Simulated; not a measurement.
**Molecular dynamics of SiH4OF2 (part 1 of 3)**

- system: SiH4OF2
- method: RKS PBE0-D4/def2-SVP

It belongs to a series of runs on one base structure; here: dynamics from the highest image of the converged band. Figures and captions count atoms from 1; the log counts them from 0 in places.

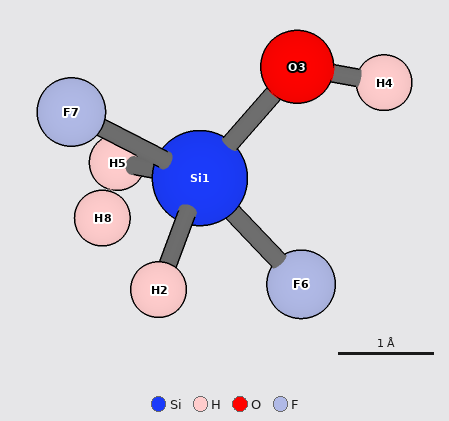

Fig. 1: The structure as given in the input (ball-and-stick view, seen at a tilt; atoms are numbered from 1 in the order of the input).

The input:
```yaml
crystal:
  periodic: [false, false, false]
  atoms:
    - { symbol: Si, position_ang: [0.211763, 0.199533, -0.013467] }
    - { symbol: H, position_ang: [-0.181885, -0.10556, 1.595063] }
    - { symbol: O, position_ang: [1.760025, -0.13643, -0.456782] }
    - { symbol: H, position_ang: [1.837938, -0.986651, -0.903963] }
    - { symbol: H, position_ang: [-0.658091, 1.125127, -0.757497] }
    - { symbol: F, position_ang: [-0.523005, -1.234836, -0.327797] }
    - { symbol: F, position_ang: [0.839685, 1.624767, 1.048764] }
    - { symbol: H, position_ang: [0.290969, 0.762151, 1.663478] }
basis:
  gaussian: { orbitals: def2-SVP }
hamiltonian:
  xc: pbe0
  dispersion: d4
md:
  timestep: 0.5
  n_steps: 200
  ensemble: nve
  temperature: 100.0
  initial_velocities: maxwell_boltzmann
  seed: 3462
```

Launch command:
```bash
dft run input.yaml --threads 1 --pin off --max-ram 2048MiB --backend cpu --events-out ev --progress --plain --runs-dir out
```

The program's output:
```
Engine: dft, aarch64-unknown-linux-gnu
Functional definition: PBE0
  parameter a = 0.25
  parameter kappa = 0.804
  parameter beta = 0.06672455060314922
  exchange = (1 - a)*pbe_x(kappa = kappa, mu = beta*pi^2/3) + a*exact_x
  correlation = pbe_c(beta = beta)
811 factors; integrals over basis functions are off by at most 3.3e-4 eV
mean field evaluation 1: about -15400.8757 eV, gradient 5.6e1 eV
mean field evaluation 2: about -15393.7792 eV, gradient 8.5e1 eV
mean field evaluation 4: about -15405.8585 eV, gradient 3.3e0 eV
mean field evaluation 8: about -15405.8820 eV, gradient 7.1e-2 eV
mean field -15405.88197129 eV, -566.1557199629 hartree, gradient 1.5e-5 eV, S^2 0.000000; 0 other end points of the search recorded, 0 dependent functions left out
the calculation of the forces begins
reference -15405.88199126 eV, -566.1557206969 hartree; 22, 22 occupied and 58, 58 virtual orbitals, 811 factors
md step     0: t =     0.00 fs  T =   100.0 K  F+E_penalty+E_count = -15405.97636408 eV  E_kin = 0.077556 eV  conserved = -15405.89880808 eV  (24 SCF iters)
these checks for a lower state are left out or cut short: starts, cluster_reference, orbital_swaps, neighbouring_geometries, increment
811 factors; integrals over basis functions are off by at most 3.3e-4 eV
mean field evaluation 16: about -15405.8744 eV, gradient 3.7e-1 eV
mean field -15405.88135308 eV, -566.1556972442 hartree, gradient 1.3e-5 eV, S^2 0.000000; 0 other end points of the search recorded, 0 dependent functions left out
the calculation of the forces begins
reference -15405.88137306 eV, -566.1556979784 hartree; 22, 22 occupied and 58, 58 virtual orbitals, 811 factors
md step     1: t =     0.50 fs  T =    99.2 K  F+E_penalty+E_count = -15405.97574822 eV  E_kin = 0.076946 eV  conserved = -15405.89880221 eV  (23 SCF iters)
[... from here on the SCF iterations and repeated set-up lines of each step are left out, up to the last step ...]
md step     2: t =     1.00 fs  T =    97.0 K  F+E_penalty+E_count = -15405.97400035 eV  E_kin = 0.075212 eV  conserved = -15405.89878825 eV  (22 SCF iters)
md step     3: t =     1.50 fs  T =    93.6 K  F+E_penalty+E_count = -15405.97133809 eV  E_kin = 0.072569 eV  conserved = -15405.89876887 eV  (22 SCF iters)
md step     4: t =     2.00 fs  T =    89.4 K  F+E_penalty+E_count = -15405.96806651 eV  E_kin = 0.069319 eV  conserved = -15405.89874727 eV  (22 SCF iters)
md step     5: t =     2.50 fs  T =    84.8 K  F+E_penalty+E_count = -15405.96452734 eV  E_kin = 0.065801 eV  conserved = -15405.89872665 eV  (23 SCF iters)
md step     6: t =     3.00 fs  T =    80.4 K  F+E_penalty+E_count = -15405.96104800 eV  E_kin = 0.062338 eV  conserved = -15405.89870975 eV  (23 SCF iters)
md step     7: t =     3.50 fs  T =    76.3 K  F+E_penalty+E_count = -15405.95789761 eV  E_kin = 0.059199 eV  conserved = -15405.89869854 eV  (23 SCF iters)
md step     8: t =     4.00 fs  T =    72.9 K  F+E_penalty+E_count = -15405.95525513 eV  E_kin = 0.056561 eV  conserved = -15405.89869407 eV  (22 SCF iters)
md step     9: t =     4.50 fs  T =    70.3 K  F+E_penalty+E_count = -15405.95319278 eV  E_kin = 0.054496 eV  conserved = -15405.89869633 eV  (23 SCF iters)
md step    10: t =     5.00 fs  T =    68.3 K  F+E_penalty+E_count = -15405.95167630 eV  E_kin = 0.052972 eV  conserved = -15405.89870426 eV  (23 SCF iters)
md step    11: t =     5.50 fs  T =    66.9 K  F+E_penalty+E_count = -15405.95058208 eV  E_kin = 0.051866 eV  conserved = -15405.89871586 eV  (23 SCF iters)
md step    12: t =     6.00 fs  T =    65.8 K  F+E_penalty+E_count = -15405.94972935 eV  E_kin = 0.051001 eV  conserved = -15405.89872818 eV  (22 SCF iters)
md step    13: t =     6.50 fs  T =    64.7 K  F+E_penalty+E_count = -15405.94892526 eV  E_kin = 0.050187 eV  conserved = -15405.89873847 eV  (23 SCF iters)
md step    14: t =     7.00 fs  T =    63.5 K  F+E_penalty+E_count = -15405.94801386 eV  E_kin = 0.049271 eV  conserved = -15405.89874333 eV  (23 SCF iters)
md step    15: t =     7.50 fs  T =    62.1 K  F+E_penalty+E_count = -15405.94692555 eV  E_kin = 0.048185 eV  conserved = -15405.89874043 eV  (22 SCF iters)
md step    16: t =     8.00 fs  T =    60.6 K  F+E_penalty+E_count = -15405.94571363 eV  E_kin = 0.046985 eV  conserved = -15405.89872898 eV  (23 SCF iters)
md step    17: t =     8.50 fs  T =    59.1 K  F+E_penalty+E_count = -15405.94456886 eV  E_kin = 0.045859 eV  conserved = -15405.89870957 eV  (23 SCF iters)
md step    18: t =     9.00 fs  T =    58.2 K  F+E_penalty+E_count = -15405.94380683 eV  E_kin = 0.045122 eV  conserved = -15405.89868490 eV  (22 SCF iters)
md step    19: t =     9.50 fs  T =    58.2 K  F+E_penalty+E_count = -15405.94382455 eV  E_kin = 0.045165 eV  conserved = -15405.89865917 eV  (22 SCF iters)
md step    20: t =    10.00 fs  T =    59.8 K  F+E_penalty+E_count = -15405.94503416 eV  E_kin = 0.046397 eV  conserved = -15405.89863720 eV  (24 SCF iters)
md step    21: t =    10.50 fs  T =    63.4 K  F+E_penalty+E_count = -15405.94778762 eV  E_kin = 0.049164 eV  conserved = -15405.89862315 eV  (26 SCF iters)
md step    22: t =    11.00 fs  T =    69.2 K  F+E_penalty+E_count = -15405.95231178 eV  E_kin = 0.053692 eV  conserved = -15405.89861941 eV  (24 SCF iters)
md step    23: t =    11.50 fs  T =    77.4 K  F+E_penalty+E_count = -15405.95867163 eV  E_kin = 0.060046 eV  conserved = -15405.89862574 eV  (29 SCF iters)
md step    24: t =    12.00 fs  T =    87.9 K  F+E_penalty+E_count = -15405.96677312 eV  E_kin = 0.068133 eV  conserved = -15405.89863966 eV  (28 SCF iters)
md step    25: t =    12.50 fs  T =   100.2 K  F+E_penalty+E_count = -15405.97640402 eV  E_kin = 0.077747 eV  conserved = -15405.89865666 eV  (28 SCF iters)
md step    26: t =    13.00 fs  T =   114.3 K  F+E_penalty+E_count = -15405.98730314 eV  E_kin = 0.088631 eV  conserved = -15405.89867181 eV  (28 SCF iters)
md step    27: t =    13.50 fs  T =   129.7 K  F+E_penalty+E_count = -15405.99923775 eV  E_kin = 0.100557 eV  conserved = -15405.89868092 eV  (27 SCF iters)
md step    28: t =    14.00 fs  T =   146.2 K  F+E_penalty+E_count = -15406.01207072 eV  E_kin = 0.113389 eV  conserved = -15405.89868140 eV  (27 SCF iters)
md step    29: t =    14.50 fs  T =   163.9 K  F+E_penalty+E_count = -15406.02580264 eV  E_kin = 0.127130 eV  conserved = -15405.89867285 eV  (27 SCF iters)
md step    30: t =    15.00 fs  T =   183.0 K  F+E_penalty+E_count = -15406.04058136 eV  E_kin = 0.141925 eV  conserved = -15405.89865670 eV  (27 SCF iters)
md step    31: t =    15.50 fs  T =   203.8 K  F+E_penalty+E_count = -15406.05668116 eV  E_kin = 0.158045 eV  conserved = -15405.89863576 eV  (27 SCF iters)
md step    32: t =    16.00 fs  T =   226.7 K  F+E_penalty+E_count = -15406.07445853 eV  E_kin = 0.175845 eV  conserved = -15405.89861387 eV  (27 SCF iters)
md step    33: t =    16.50 fs  T =   252.3 K  F+E_penalty+E_count = -15406.09429450 eV  E_kin = 0.195700 eV  conserved = -15405.89859479 eV  (27 SCF iters)
md step    34: t =    17.00 fs  T =   281.0 K  F+E_penalty+E_count = -15406.11653624 eV  E_kin = 0.217955 eV  conserved = -15405.89858159 eV  (28 SCF iters)
md step    35: t =    17.50 fs  T =   313.2 K  F+E_penalty+E_count = -15406.14144818 eV  E_kin = 0.242872 eV  conserved = -15405.89857636 eV  (27 SCF iters)
md step    36: t =    18.00 fs  T =   348.9 K  F+E_penalty+E_count = -15406.16917964 eV  E_kin = 0.270600 eV  conserved = -15405.89857981 eV  (28 SCF iters)
md step    37: t =    18.50 fs  T =   388.3 K  F+E_penalty+E_count = -15406.19975324 eV  E_kin = 0.301162 eV  conserved = -15405.89859116 eV  (28 SCF iters)
md step    38: t =    19.00 fs  T =   431.3 K  F+E_penalty+E_count = -15406.23307270 eV  E_kin = 0.334464 eV  conserved = -15405.89860892 eV  (27 SCF iters, 3 dispersion substeps)
md step    39: t =    19.50 fs  T =   477.5 K  F+E_penalty+E_count = -15406.26894322 eV  E_kin = 0.370312 eV  conserved = -15405.89863140 eV  (27 SCF iters, 3 dispersion substeps)
md step    40: t =    20.00 fs  T =   526.6 K  F+E_penalty+E_count = -15406.30709572 eV  E_kin = 0.408439 eV  conserved = -15405.89865700 eV  (28 SCF iters, 3 dispersion substeps)
md step    41: t =    20.50 fs  T =   578.3 K  F+E_penalty+E_count = -15406.34720963 eV  E_kin = 0.448525 eV  conserved = -15405.89868426 eV  (26 SCF iters, 3 dispersion substeps)
md step    42: t =    21.00 fs  T =   632.1 K  F+E_penalty+E_count = -15406.38893499 eV  E_kin = 0.490224 eV  conserved = -15405.89871145 eV  (28 SCF iters, 3 dispersion substeps)
md step    43: t =    21.50 fs  T =   687.5 K  F+E_penalty+E_count = -15406.43192065 eV  E_kin = 0.533185 eV  conserved = -15405.89873614 eV  (27 SCF iters, 3 dispersion substeps)
md step    44: t =    22.00 fs  T =   744.1 K  F+E_penalty+E_count = -15406.47585576 eV  E_kin = 0.577101 eV  conserved = -15405.89875517 eV  (27 SCF iters, 3 dispersion substeps)
md step    45: t =    22.50 fs  T =   801.7 K  F+E_penalty+E_count = -15406.52051995 eV  E_kin = 0.621754 eV  conserved = -15405.89876640 eV  (27 SCF iters, 3 dispersion substeps)
md step    46: t =    23.00 fs  T =   860.1 K  F+E_penalty+E_count = -15406.56581773 eV  E_kin = 0.667048 eV  conserved = -15405.89876953 eV  (27 SCF iters, 3 dispersion substeps)
md step    47: t =    23.50 fs  T =   919.3 K  F+E_penalty+E_count = -15406.61176887 eV  E_kin = 0.713001 eV  conserved = -15405.89876804 eV  (27 SCF iters, 3 dispersion substeps)
md step    48: t =    24.00 fs  T =   979.5 K  F+E_penalty+E_count = -15406.65843410 eV  E_kin = 0.759666 eV  conserved = -15405.89876761 eV  (27 SCF iters, 3 dispersion substeps)
md step    49: t =    24.50 fs  T =  1040.6 K  F+E_penalty+E_count = -15406.70580397 eV  E_kin = 0.807029 eV  conserved = -15405.89877513 eV  (28 SCF iters, 3 dispersion substeps)
md step    50: t =    25.00 fs  T =  1102.3 K  F+E_penalty+E_count = -15406.75370501 eV  E_kin = 0.854910 eV  conserved = -15405.89879533 eV  (27 SCF iters, 3 dispersion substeps)
md step    51: t =    25.50 fs  T =  1164.2 K  F+E_penalty+E_count = -15406.80176676 eV  E_kin = 0.902937 eV  conserved = -15405.89882933 eV  (27 SCF iters, 3 dispersion substeps)
md step    52: t =    26.00 fs  T =  1225.7 K  F+E_penalty+E_count = -15406.84944180 eV  E_kin = 0.950568 eV  conserved = -15405.89887356 eV  (27 SCF iters, 3 dispersion substeps)
md step    53: t =    26.50 fs  T =  1285.7 K  F+E_penalty+E_count = -15406.89606290 eV  E_kin = 0.997141 eV  conserved = -15405.89892226 eV  (27 SCF iters, 3 dispersion substeps)
md step    54: t =    27.00 fs  T =  1343.5 K  F+E_penalty+E_count = -15406.94092236 eV  E_kin = 1.041954 eV  conserved = -15405.89896870 eV  (27 SCF iters, 3 dispersion substeps)
md step    55: t =    27.50 fs  T =  1398.2 K  F+E_penalty+E_count = -15406.98335833 eV  E_kin = 1.084350 eV  conserved = -15405.89900824 eV  (28 SCF iters, 3 dispersion substeps)
md step    56: t =    28.00 fs  T =  1449.0 K  F+E_penalty+E_count = -15407.02281474 eV  E_kin = 1.123774 eV  conserved = -15405.89904060 eV  (27 SCF iters, 3 dispersion substeps)
md step    57: t =    28.50 fs  T =  1495.4 K  F+E_penalty+E_count = -15407.05885136 eV  E_kin = 1.159784 eV  conserved = -15405.89906733 eV  (28 SCF iters, 3 dispersion substeps)
md step    58: t =    29.00 fs  T =  1537.0 K  F+E_penalty+E_count = -15407.09111945 eV  E_kin = 1.192029 eV  conserved = -15405.89909075 eV  (28 SCF iters, 3 dispersion substeps)
md step    59: t =    29.50 fs  T =  1573.3 K  F+E_penalty+E_count = -15407.11933205 eV  E_kin = 1.220221 eV  conserved = -15405.89911113 eV  (27 SCF iters, 3 dispersion substeps)
md step    60: t =    30.00 fs  T =  1604.2 K  F+E_penalty+E_count = -15407.14326320 eV  E_kin = 1.244137 eV  conserved = -15405.89912657 eV  (28 SCF iters, 3 dispersion substeps)
md step    61: t =    30.50 fs  T =  1629.3 K  F+E_penalty+E_count = -15407.16277939 eV  E_kin = 1.263644 eV  conserved = -15405.89913490 eV  (25 SCF iters, 3 dispersion substeps)
md step    62: t =    31.00 fs  T =  1648.8 K  F+E_penalty+E_count = -15407.17787626 eV  E_kin = 1.278743 eV  conserved = -15405.89913350 eV  (27 SCF iters, 3 dispersion substeps)
md step    63: t =    31.50 fs  T =  1662.8 K  F+E_penalty+E_count = -15407.18869940 eV  E_kin = 1.289575 eV  conserved = -15405.89912427 eV  (27 SCF iters, 3 dispersion substeps)
md step    64: t =    32.00 fs  T =  1671.6 K  F+E_penalty+E_count = -15407.19552229 eV  E_kin = 1.296413 eV  conserved = -15405.89910931 eV  (27 SCF iters, 3 dispersion substeps)
md step    65: t =    32.50 fs  T =  1675.7 K  F+E_penalty+E_count = -15407.19870632 eV  E_kin = 1.299616 eV  conserved = -15405.89909072 eV  (27 SCF iters, 3 dispersion substeps)
md step    66: t =    33.00 fs  T =  1675.7 K  F+E_penalty+E_count = -15407.19866433 eV  E_kin = 1.299596 eV  conserved = -15405.89906841 eV  (27 SCF iters, 3 dispersion substeps)
md step    67: t =    33.50 fs  T =  1672.1 K  F+E_penalty+E_count = -15407.19585717 eV  E_kin = 1.296817 eV  conserved = -15405.89903987 eV  (27 SCF iters, 3 dispersion substeps)
md step    68: t =    34.00 fs  T =  1665.7 K  F+E_penalty+E_count = -15407.19083165 eV  E_kin = 1.291831 eV  conserved = -15405.89900060 eV  (27 SCF iters, 3 dispersion substeps)
md step    69: t =    34.50 fs  T =  1657.3 K  F+E_penalty+E_count = -15407.18428849 eV  E_kin = 1.285342 eV  conserved = -15405.89894642 eV  (27 SCF iters, 3 dispersion substeps)
md step    70: t =    35.00 fs  T =  1648.2 K  F+E_penalty+E_count = -15407.17714611 eV  E_kin = 1.278270 eV  conserved = -15405.89887610 eV  (27 SCF iters, 3 dispersion substeps)
md step    71: t =    35.50 fs  T =  1639.8 K  F+E_penalty+E_count = -15407.17055759 eV  E_kin = 1.271764 eV  conserved = -15405.89879366 eV  (27 SCF iters, 3 dispersion substeps)
md step    72: t =    36.00 fs  T =  1633.8 K  F+E_penalty+E_count = -15407.16585212 eV  E_kin = 1.267145 eV  conserved = -15405.89870726 eV  (27 SCF iters, 3 dispersion substeps)
md step    73: t =    36.50 fs  T =  1632.1 K  F+E_penalty+E_count = -15407.16441447 eV  E_kin = 1.265788 eV  conserved = -15405.89862609 eV  (28 SCF iters, 3 dispersion substeps)
md step    74: t =    37.00 fs  T =  1636.2 K  F+E_penalty+E_count = -15407.16754575 eV  E_kin = 1.268987 eV  conserved = -15405.89855834 eV  (27 SCF iters, 3 dispersion substeps)
md step    75: t =    37.50 fs  T =  1647.6 K  F+E_penalty+E_count = -15407.17634149 eV  E_kin = 1.277832 eV  conserved = -15405.89850966 eV  (27 SCF iters, 3 dispersion substeps)
md step    76: t =    38.00 fs  T =  1667.3 K  F+E_penalty+E_count = -15407.19160291 eV  E_kin = 1.293119 eV  conserved = -15405.89848411 eV  (27 SCF iters, 3 dispersion substeps)
md step    77: t =    38.50 fs  T =  1695.9 K  F+E_penalty+E_count = -15407.21377354 eV  E_kin = 1.315290 eV  conserved = -15405.89848392 eV  (27 SCF iters, 3 dispersion substeps)
md step    78: t =    39.00 fs  T =  1733.4 K  F+E_penalty+E_count = -15407.24289213 eV  E_kin = 1.344380 eV  conserved = -15405.89851214 eV  (27 SCF iters, 3 dispersion substeps)
md step    79: t =    39.50 fs  T =  1779.3 K  F+E_penalty+E_count = -15407.27854482 eV  E_kin = 1.379975 eV  conserved = -15405.89857024 eV  (27 SCF iters, 3 dispersion substeps)
md step    80: t =    40.00 fs  T =  1832.5 K  F+E_penalty+E_count = -15407.31983564 eV  E_kin = 1.421179 eV  conserved = -15405.89865712 eV  (25 SCF iters, 3 dispersion substeps)
md step    81: t =    40.50 fs  T =  1891.1 K  F+E_penalty+E_count = -15407.36540894 eV  E_kin = 1.466643 eV  conserved = -15405.89876547 eV  (27 SCF iters, 3 dispersion substeps)
md step    82: t =    41.00 fs  T =  1953.0 K  F+E_penalty+E_count = -15407.41356216 eV  E_kin = 1.514680 eV  conserved = -15405.89888194 eV  (27 SCF iters, 3 dispersion substeps)
md step    83: t =    41.50 fs  T =  2015.9 K  F+E_penalty+E_count = -15407.46244352 eV  E_kin = 1.563452 eV  conserved = -15405.89899201 eV  (27 SCF iters, 3 dispersion substeps)
md step    84: t =    42.00 fs  T =  2077.5 K  F+E_penalty+E_count = -15407.51028081 eV  E_kin = 1.611197 eV  conserved = -15405.89908372 eV  (27 SCF iters, 3 dispersion substeps)
md step    85: t =    42.50 fs  T =  2135.8 K  F+E_penalty+E_count = -15407.55557865 eV  E_kin = 1.656429 eV  conserved = -15405.89914920 eV  (26 SCF iters, 3 dispersion substeps)
md step    86: t =    43.00 fs  T =  2189.5 K  F+E_penalty+E_count = -15407.59724566 eV  E_kin = 1.698059 eV  conserved = -15405.89918632 eV  (27 SCF iters, 3 dispersion substeps)
md step    87: t =    43.50 fs  T =  2237.7 K  F+E_penalty+E_count = -15407.63463294 eV  E_kin = 1.735435 eV  conserved = -15405.89919820 eV  (27 SCF iters, 3 dispersion substeps)
md step    88: t =    44.00 fs  T =  2280.0 K  F+E_penalty+E_count = -15407.66748847 eV  E_kin = 1.768297 eV  conserved = -15405.89919155 eV  (27 SCF iters, 3 dispersion substeps)
md step    89: t =    44.50 fs  T =  2316.6 K  F+E_penalty+E_count = -15407.69585774 eV  E_kin = 1.796684 eV  conserved = -15405.89917338 eV  (27 SCF iters, 3 dispersion substeps)
md step    90: t =    45.00 fs  T =  2347.8 K  F+E_penalty+E_count = -15407.71998068 eV  E_kin = 1.820832 eV  conserved = -15405.89914842 eV  (26 SCF iters, 3 dispersion substeps)
```

Timing: the PBE0-D4/def2-SVP dynamics run behind this (8 atoms in its input) took 6.5 min on one thread of Arm Neoverse V2, with a peak memory of 0.17 GiB. The host was shared with other jobs. The program was a development build.
